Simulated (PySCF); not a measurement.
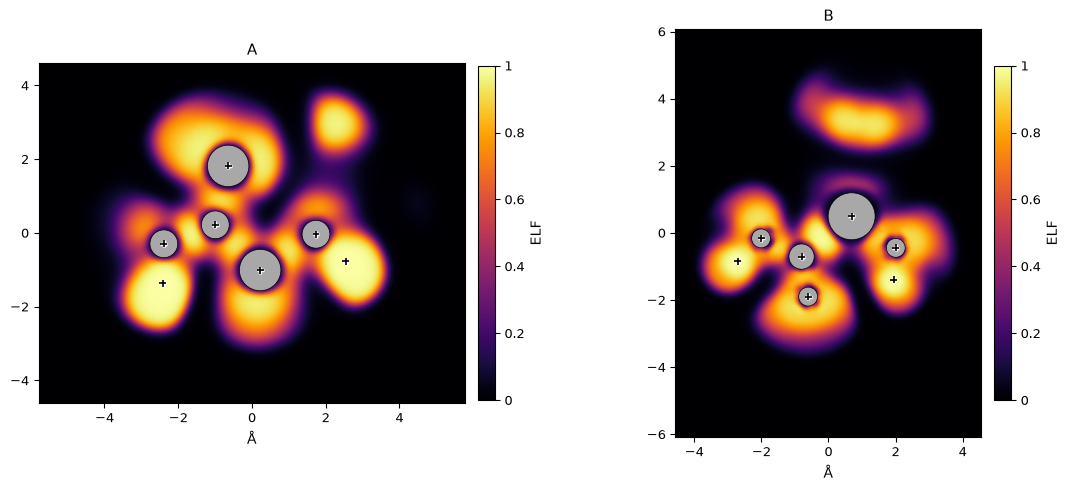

The ELF of 2 systems, each on a plane through atoms (crosses mark nuclei in the plane; grey discs cover the cores).

These are results of PySCF 2.14.0, wB97X-D/def2-SVPD, SCF density, gas phase, not measurements.

System 1: C3H4O3S2Si (SMILES O=C(O)[Si]1(O)SC=CS1), the plane of atoms O1, C2 and Si4. Geometry: GFN2-xTB.

```
atom    x (Å)    y (Å)    z (Å)
   O   2.8649   1.1469   0.1201
   C   2.0553   0.2519   0.1256
   O   2.3649  -1.0118   0.3634
  Si   0.2145   0.6419  -0.2305
   O   0.1551   2.2332  -0.5126
   S  -0.6315  -0.4665  -1.8603
   C  -2.0371  -1.0221  -0.9848
   C  -2.2441  -0.7979   0.3080
   S  -1.1456   0.0909   1.3346
   H   3.3187  -1.1204   0.5303
   H   0.9342   2.7881  -0.4687
   H  -2.7327  -1.5774  -1.5896
   H  -3.1210  -1.1562   0.8182
```

System 2: C3H8GeS3, the plane of atoms C1, C2 and S4. Geometry: GFN2-xTB.

```tsv
atom	x (Å)	y (Å)	z (Å)
C	2.8914	-0.1634	0.4259
C	1.5014	0.2557	0.0980
S	0.8222	1.6077	0.7204
S	0.6843	-0.7789	-1.0158
C	-0.8876	0.0723	-1.2376
Ge	-1.8819	0.3348	0.4941
S	-3.8827	-0.5776	0.1673
H	3.5958	0.5595	0.0136
H	3.1127	-1.1473	0.0181
H	3.0309	-0.1706	1.5058
H	-1.4568	-0.5488	-1.9276
H	-0.6854	1.0318	-1.7133
H	-1.2373	-0.4236	1.6298
H	-2.1952	1.7592	0.8304
H	-3.4163	-1.8029	-0.0310
```

Question: Match each panel to its system.

Answer: Panel A is system 2, C3H8GeS3: the plane holds C, S and H. C–C (1.49 Å): the ELF peaks at about 0.95 between the atoms, as expected for localised, covalent bonding. Panel B is system 1, C3H4O3S2Si: the plane holds O, C, Si and H. C–O (1.21 Å): the ELF peaks at about 0.85 between the atoms; a short, multiple covalent bond.

Timing: of two timed runs behind this (TDDFT wB97X-D/def2-SVPD; inputs of 13 to 15 atoms), the shorter took 2.1 min of wall time and the longer 2.5 min, on one thread of Arm Neoverse N1. The hosts were shared with other jobs.
